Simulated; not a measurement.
## Single-point calculation, with input and output: CHClFGeN

System: CHClFGeN, SMILES N#[C][GeH]([F])[Cl].
Method: B3LYP/6-31G*, RKS.

The geometry comes from this level: PBE0-D4/def2-TZVP.

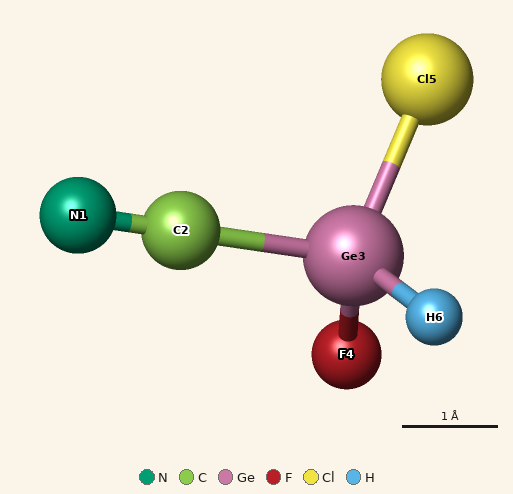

Fig. 1: The input geometry (ball-and-stick view, seen at a tilt; atoms are numbered from 1 in the order of the input). Sticks mark near contacts. Bond lengths as drawn: Cl–Ge 2.11 Å, C–Ge 1.91 Å, C–N 1.15 Å, F–Ge 1.72 Å and Ge–H 1.52 Å.

Input
```yaml
crystal:
  periodic: [false, false, false]
  atoms:
    - symbol: "N"
      position_ang: [-1.036900, -2.307000, 0.030700]
    - symbol: C
      position_ang: [-0.544000, -1.267300, 0.040100]
    - symbol: Ge
      position_ang: [0.237100, 0.477900, 0.107700]
    - symbol: F
      position_ang: [1.896000, 0.253800, -0.276600]
    - symbol: Cl
      position_ang: [-0.627600, 1.648100, -1.423900]
    - symbol: H
      position_ang: [0.117300, 1.130400, 1.475800]
basis:
  gaussian:
    orbitals: 6-31G_st_-spherical.json
output: {orbitals: {seedname: orbitals}}
accuracy: high
hamiltonian:
  xc: {name: B3LYP}
```

Machine: 1 thread of Arm Neoverse V2, 24 GiB of memory available, shared host.

Command:
```bash
dft run run.yaml --threads 1 --pin off --max-ram 3480MiB --events-out events.jsonl --progress --plain --runs-dir runs
```

Output
```
Functional definition: B3LYP
  name "B3LYP"
  parameter a0 = 0.2
  parameter ax = 0.72
  parameter ac = 0.81
  exchange = (1 - a0 - ax)*slater_x + ax*b88_x + a0*exact_x
  correlation = (1 - ac)*vwn_rpa_c + ac*lyp_c
1957 factors; integrals over basis functions are off by at most 5.2e-9 eV
mean field evaluation 1: about -74289.9183 eV, gradient 5.2e1 eV
mean field evaluation 2: about -74274.2550 eV, gradient 1.0e2 eV
mean field evaluation 4: about -74295.0810 eV, gradient 6.8e0 eV
mean field evaluation 8: about -74295.3043 eV, gradient 8.2e-1 eV
mean field evaluation 16: about -74295.3057 eV, gradient 3.1e-5 eV
mean field -74295.30569580 eV, -2730.3021251539 hartree, gradient 2.7e-8 eV, S^2 0.000000; 0 other end points of the search recorded, 0 dependent functions left out
reference -74295.30573450 eV, -2730.3021265760 hartree; 36, 36 occupied and 58, 58 virtual orbitals, 1957 factors
Total energy: -74295.30573450 eV, -2730.3021265760 hartree
```

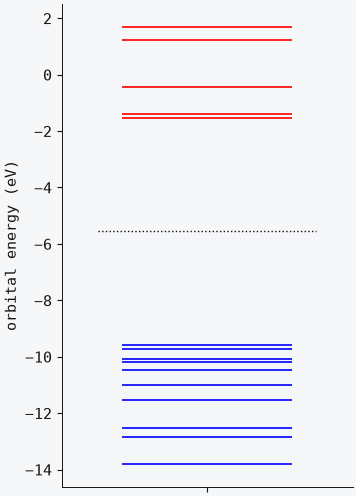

Fig. 2: Orbital energies near the frontier; the dotted line parts filled from empty levels, and levels within 0.02 eV of each other stand side by side. Highest filled −9.59 eV, lowest empty −1.53 eV, 8.06 eV apart.

Results in brief

| quantity | value |
| --- | --- |
| outcome | converged |
| total energy | −2730.302127 hartree |
| basis functions | 94 |
| SCF solution under orbital rotations | stable |
| HOMO | −9.59 eV |
| LUMO | −1.53 eV |
| wall time | 8.7 s |
| peak memory | 0.36 GiB |
